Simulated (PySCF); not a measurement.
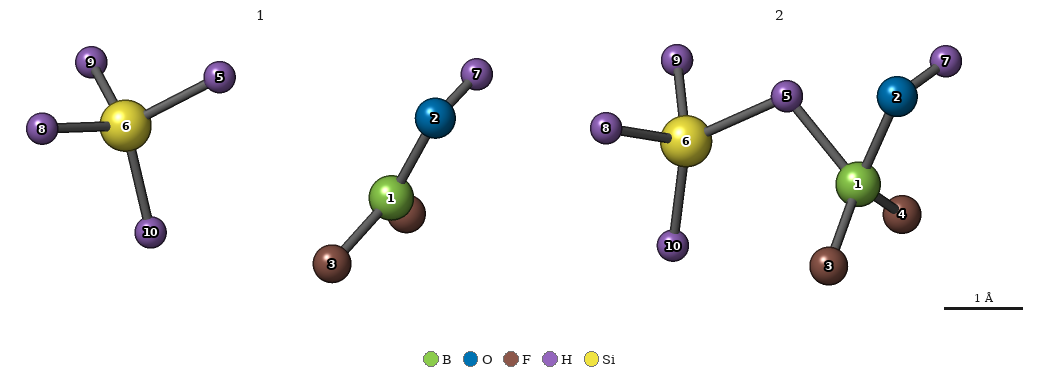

Two geometries of BSiH5OF2 (started from a transition state, displaced along its imaginary mode), drawn at one scale. One is the start of a relaxation, the other its converged end. The picture is a ball-and-stick view, seen at a tilt.

Computed with RKS PBE0-D4/def2-TZVP, density fitting (PySCF 2.14.0). 

Which one is relaxed?

Structure 1 is the relaxed one. The largest move after the best rigid fit is that of H9, 0.91 Å. Largest moves by element: H 0.91 Å, O 0.82 Å, B 0.73 Å, Si 0.59 Å, F 0.33 Å. Among the contacts that change: B1–Si6 2.421 → 3.742 Å, B1–H5 1.459 → 2.769 Å, H5–Si6 1.617 → 1.487 Å, B1–F3 1.374 → 1.318 Å. Bonds break, among them: B1–H5 (1.46 → 2.77 Å). Bond angles that change, for instance: H5–Si6–H10 128.1° → 109.4°, H5–Si6–H9 98.2° → 108.7°, H5–Si6–H8 100.5° → 109.0°. After 23 geometry steps the energy has fallen by 1.622 eV. The run took 9 min on 4 threads of Intel Xeon @ 2.50GHz, on a shared host.
